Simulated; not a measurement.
CH3KO

The calculation's input:

```
crystal:
  periodic: [false, false, false]
  atoms:
    - symbol: C
      position_ang: [-1.223027, -0.062096, 0.174375]
    - symbol: K
      position_ang: [-0.218319, -0.514765, -2.194099]
    - symbol: O
      position_ang: [0.232172, 0.181253, 0.116958]
    - symbol: H
      position_ang: [0.566588, 0.469282, 0.974616]
    - symbol: H
      position_ang: [-1.419898, -0.819988, 0.961067]
    - symbol: H
      position_ang: [-1.720561, 0.871555, 0.510232]
basis:
  gaussian:
    orbitals: def2-TZVPD
output: {forces: true, orbitals: {seedname: orbitals}}
hamiltonian:
  xc: pbe0
```

Command:

```sh
dft run input.yaml --threads 1 --pin off --max-ram 2610MiB --events-out events.jsonl --progress --plain --runs-dir runs
```

Geometry: PBE0-D3(BJ)/def2-SVP.

Level of theory: isolated molecule in a Gaussian basis; Kohn-Sham density functional theory, functional PBE0.

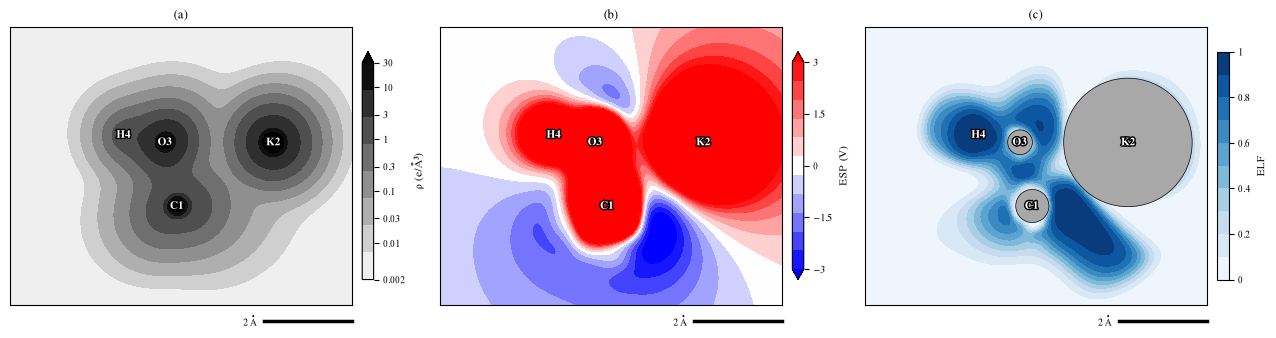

Figure 1. (a) electron density; (b) molecular electrostatic potential; (c) electron localisation function on the plane of atoms K2, C1 and O3. Grey discs cover the atomic cores in the ELF map.

**What does the map show?**

- Atoms in the plane: C, K, O and H.
- C–O (1.48 Å): ρ at the midpoint is about 1.7 e/Å³, with its minimum of 1.4 e/Å³ about 0.5 Å from C; the ELF peaks at about 0.85 between the atoms (a polar covalent bond).
- K–O (2.46 Å): ρ is about 0.19 e/Å³ halfway; the ELF is about 0.05 at the midpoint; an ionic contact with no shared pair.
- C–K (2.61 Å): ρ is about 0.19 e/Å³ halfway; the ELF peaks at about 0.85 in the valence shell of C, 0.7 Å from its nucleus, and is about 0.10 at the midpoint.
- O–H (0.96 Å): ρ at the midpoint is about 3.8 e/Å³; the ELF climbs to about 1 towards the hydrogen, as it does in any bond to H; a covalent bond by its length.
- In this plane, outside the dense part of the molecule, the potential is most negative (−4.0 V) near C1.

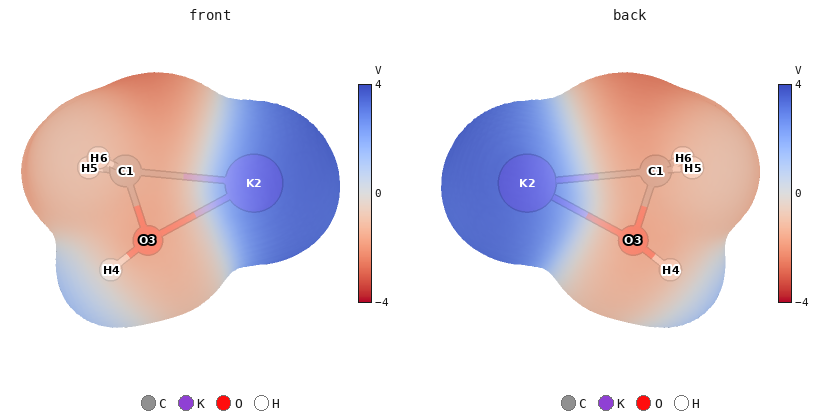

Figure 2. The molecular electrostatic potential painted on the density surface at 0.002 e/bohr³, seen from the front and from behind; the colour scale runs from red (negative) to blue (positive).

**Which sites attract a positive test charge, and which a negative one?**

A positive charge is drawn to the negative regions and a negative charge to the positive ones. The most negative region (about −2.5 V) lies over C1, the most positive (about +3.5 V) over K2.

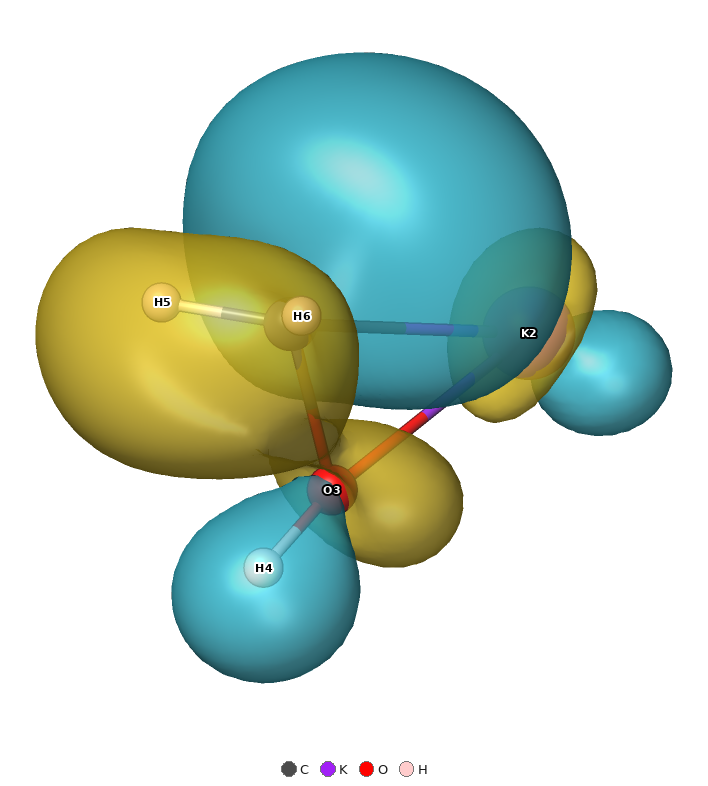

Figure 3. The HOMO at ±0.06 Å⁻³ᐟ² (yellow and cyan are the two phases), seen at an oblique angle.

**Where does this orbital lie, and at what energy?**

Its weight (Hirshfeld) is mainly on C1 (about 65 %), K2 (about 15 %), O3 (about 5 %), H5 (about 5 %) and H6 (about 5 %). Its energy is −3.61 eV.

The run behind this (6 atoms in its input) took 11 s (wall time) on one thread of Intel Xeon at 2.5 GHz (Skylake/Cascade Lake). The host was shared with other jobs. The program was a development build.
